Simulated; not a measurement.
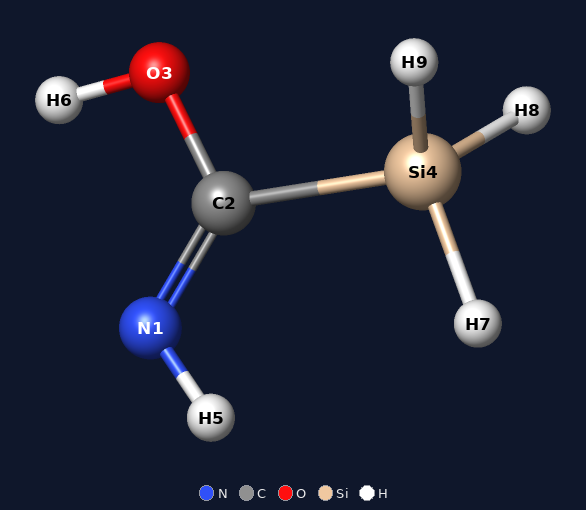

Harmonic vibrations computed with RKS PBE0-D4/def2-TZVP at a stationary point of the same level.

**Is this a minimum or a saddle point?**

A minimum: no imaginary frequency, and the lowest mode lies at 90 cm⁻¹.

**How many vibrational modes are there, and where do they lie?**

21 modes: 90, 233, 368, 429, 605, 645, 695, 720, 867, 912, 936, 940, 1092, 1232, 1390, 1704, 2237, 2249, 2251, 3546, 3726 cm⁻¹.

The PBE0-D4/def2-TZVP vibrational analysis behind this (9 atoms in its input) took 68 s on 2 threads of Intel Xeon 6975P-C. The host was shared, so the time is rough. The program was a development build.
